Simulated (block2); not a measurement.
# DMRG/STO-6G (start occupation bias 0.2) run of doublet SeSi−

Wanted: the energy of doublet SeSi−. 

The results are computed with block2 0.5.4.

## 1. The molecule

SeSi− has 2 atoms, charge -1, and is taken as a doublet. SMILES of the parent species: `[Si][Se]`. Geometry: a GFN2-xTB relaxation, a rough one for these elements and not checked as a minimum. That shape belongs to the parent species and isn't relaxed for this state.

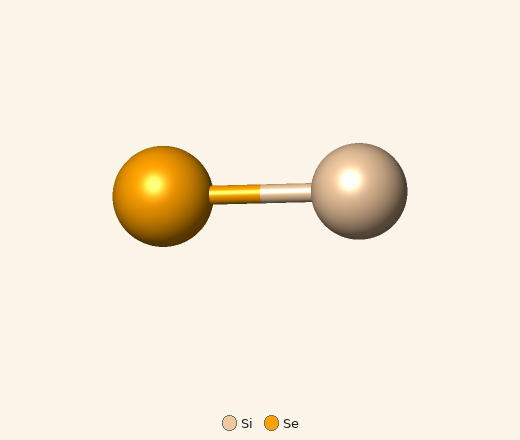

The structure, seen from a chosen angle (silicon light orange, selenium orange).

## 2. The energy at DMRG/STO-6G (start occupation bias 0.2)

Contents of make_fcidump.py:

```python
from pyscf import ao2mo, gto, mcscf, mp, scf
from pyscf.tools import fcidump

geom = [
    ("Si", (0.000000, 0.000000, 0.000000)),
    ("Se", (0.000000, 0.000000, 2.124530)),
]
mol = gto.M(
    atom=geom,
    basis="sto-6g",
    charge=-1,
    spin=1,
    verbose=3,
    max_memory=2000,
)
print("basis functions               : %d" % (mol.nao))
mf = scf.ROHF(mol)
mf.conv_tol = 1e-10
mf.max_cycle = 200
mf.kernel()
if not mf.converged:
    mf = mf.newton().run(mf.mo_coeff, mf.mo_occ)
print("E(HF)                         : %.10f" % (mf.e_tot))
# natural orbitals of MP2 give a compact matrix product state
occ_no, mo = mcscf.addons.make_natural_orbitals(mp.MP2(mf.to_uhf(), frozen=14).run())
mf.mo_coeff = mo
# write the integrals of the correlated orbitals
cas = mcscf.CASCI(mf, 13, 21)
h1, ecore = cas.get_h1eff()
fcidump.from_integrals("FCIDUMP", h1, cas.get_h2eff(), 13, 21, nuc=ecore, ms=1)
# exact diagonalisation in the same space
ci = mcscf.CASCI(mf, 13, (11, 10))
ci.fix_spin_(ss=0.75)
ci.fcisolver.conv_tol = 1e-10
ci.fcisolver.max_cycle = 200
ci.kernel()
print(f"FCI energy                    : {ci.e_tot:.10f}")
```

Contents of input.conf:

```
sym c1
orbitals FCIDUMP
nelec 21
spin 1
irrep 1
occ 2 2 2 2 2 2 2 2 2 2 1 0 0
cbias 0.2
schedule
0 25 1E-07 1E-04
4 50 1E-07 1E-04
6 100 1E-07 1E-05
8 100 1E-08 0.0
end
maxiter 14
sweep_tol 1E-07
gaopt default
mem 2g
num_thrds 1
prefix ./tmp
outputlevel 1
```

Command:

```bash
$ python make_fcidump.py && block2main input.conf
```

Log:

```text
$ python make_fcidump.py
basis functions               : 27
converged SCF energy = -2675.38110268166
E(HF)                         : -2675.3811026817
E(UMP2) = -2675.41567634212  E_corr = -0.0345736604609262
E(SCS-UMP2) = -2675.41615871778  E_corr = -0.0350560361198786
CASCI E = -2675.42985144809  E(CI) = -148.031506349454  S^2 = 0.7500000
FCI energy                    : -2675.4298514481

$ block2main input.conf

[... 32 lines left out ...]
integral sym error =            0
[... 24 lines left out ...]
Sweep =    3 | Direction = backward | Bond dimension =   25 | Noise =  1.00e-04 | Dav threshold =  1.00e-07
Time elapsed =      0.886 | E =   -2675.4298406595 | DE = -7.75e-05 | DW = 5.16985e-05

Sweep =    4 | Direction =  forward | Bond dimension =   50 | Noise =  1.00e-04 | Dav threshold =  1.00e-07
Time elapsed =      1.166 | E =   -2675.4298466992 | DE = -6.04e-06 | DW = 4.08957e-06

Sweep =    5 | Direction = backward | Bond dimension =   50 | Noise =  1.00e-04 | Dav threshold =  1.00e-07
Time elapsed =      1.501 | E =   -2675.4298510907 | DE = -4.39e-06 | DW = 7.72624e-07

Sweep =    6 | Direction =  forward | Bond dimension =  100 | Noise =  1.00e-05 | Dav threshold =  1.00e-07
Time elapsed =      2.049 | E =   -2675.4298513228 | DE = -2.32e-07 | DW = 4.19583e-09

Sweep =    7 | Direction = backward | Bond dimension =  100 | Noise =  1.00e-05 | Dav threshold =  1.00e-07
Time elapsed =      2.689 | E =   -2675.4298513226 | DE = 1.58e-10 | DW = 1.72265e-09

Sweep =    8 | Direction =  forward | Bond dimension =  100 | Noise =  0.00e+00 | Dav threshold =  1.00e-08
Time elapsed =      3.337 | E =   -2675.4298513473 | DE = -2.47e-08 | DW = 3.00631e-12

Final canonical form =  LLLLLLLLLLLLC 11
DMRG Energy = -2675.429851347275871
```

Run time: 11 s. Hardware: 1 thread of Arm Neoverse N1, shared host; peak memory 0.19 GiB.

## 3. Summary of results

At DMRG/STO-6G (start occupation bias 0.2), 14 core orbitals frozen:

```
    quantity           value
total energy  -2675.42985 Eh
```
